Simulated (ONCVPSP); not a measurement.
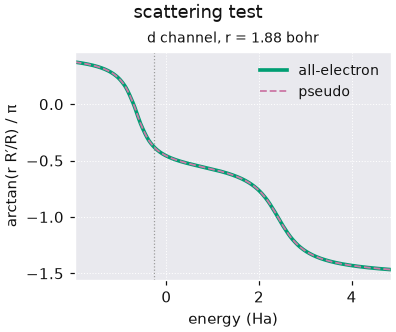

Unwrapped phase arctan(r R′/R) in units of π against energy, all-electron (solid) and pseudo (dashed); the pseudo phase is matched to the all-electron one at the reference energy. Here R(r) is the radial function. The dotted line marks the reference energy of the channel.

```yaml
element: Ag
generator: ONCVPSP 4.0.1
type: optimised norm-conserving Vanderbilt (ONCV)
functional: PBE
relativity: scalar-relativistic
frozen_core: [Kr]
valence_charge: 11
reference_configuration: 4d10 5s1
partial_waves: 5s: rc 2.25 bohr, ncon 4, nbas 8, qcut 2.9 1/bohr, 2 projectors, debl 2.3 Ha; p scattering state at 0.03 Ha: rc 2.00 bohr, ncon 4, nbas 8, qcut 4.8 1/bohr, 2 projectors, debl 2 Ha; 4d: rc 1.85 bohr, ncon 4, nbas 9, qcut 9.1 1/bohr, 2 projectors, debl 3.6 Ha
local_potential: polynomial inside 1.65 bohr (lpopt 5, dvloc0 0 Ha)
core_correction: polynomial model core, fcfact 0.18
```

> How far from the reference energy is each channel transferable, at a tolerance of 0.05 rad?

d: over the whole range drawn.

> Where are the poles, the energies at which the radial function vanishes at the test radius? (There the phase passes a half-integer multiple of π.)

d: all-electron at 0.3 Ha, pseudo at 0.3 Ha.

The potential isn't sound: its ghost test gives GHOST(-) flagged for p at -53.6 eV; GHOST(+) flagged for s at 16.0 eV.

The ONCVPSP run behind this took 4.2 s (wall time) on one thread (processor not recorded).
